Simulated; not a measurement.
# Molecular dynamics of CH₆ClNSn

The run: molecular dynamics of CH₆ClNSn. Method and program: UKS PBE, rpa/def2-SVP.

The geometry comes from this level: PBE0-D4/def2-TZVP.

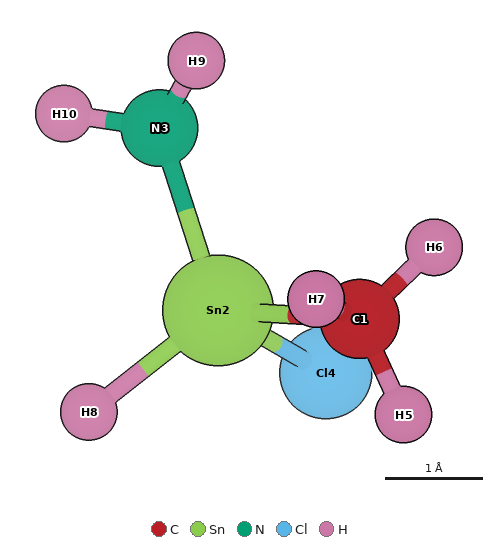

Fig. 1: The starting structure (ball-and-stick view, seen at a tilt; atoms are numbered from 1 in the order of the input). Sticks mark near contacts.

The input:
```yaml
crystal:
  periodic: [false, false, false]
  atoms:
    - {symbol: C, position_ang: [-0.898965, 1.310841, 0.082739]}
    - {symbol: Sn, position_ang: [0.011866, -0.489428, -0.579990]}
    - {symbol: N, position_ang: [1.392085, -1.114053, 0.734483]}
    - {symbol: Cl, position_ang: [-1.698869, -2.092333, -0.549499]}
    - {symbol: H, position_ang: [-1.768857, 1.525878, -0.536867]}
    - {symbol: H, position_ang: [-1.221365, 1.182037, 1.116060]}
    - {symbol: H, position_ang: [-0.192625, 2.139135, 0.021121]}
    - {symbol: H, position_ang: [0.626983, -0.551357, -2.169159]}
    - {symbol: H, position_ang: [1.566691, -0.513497, 1.526081]}
    - {symbol: H, position_ang: [2.266056, -1.448322, 0.358034]}
basis:
  gaussian: {orbitals: def2-SVP}
magnetization: {spin_polarized: true, initial_magnetization: 0}
hamiltonian: {xc: {name: PBE}}
correlation: {method: rpa}
md: {timestep: 0.5 fs, n_steps: 50, ensemble: nvt_langevin, temperature: 300, initial_velocities: maxwell_boltzmann, friction: 0.01, seed: 258}
```

Launched with:
```bash
dft run in.yaml --threads 4 --pin off --events-out ev --progress --plain --max-ram 10444MiB
```

What the program printed:
```
Error: forces are implemented only for Hartree–Fock and Kohn–Sham states of molecules, for MP2, coupled cluster and FCI on these and for active spaces without a correction or with SC-NEVPT2: ask for no forces
```

What the run reported:

| quantity | value |
| --- | --- |
| outcome | refused by the program |
| hardware | 4 threads of Arm Neoverse V1, 23 GiB of memory available, shared host |

The program refused the input: “forces are implemented only for Hartree–Fock and Kohn–Sham states of molecules, for MP2, coupled cluster and FCI on these and for active spaces without a correction or with SC-NEVPT2: ask for no forces”

The run behind this (10 atoms in its input) lasted 0.05 s of wall time on 4 threads of Arm Neoverse V1. The machine was shared, so the time is rough. The program was a development build.
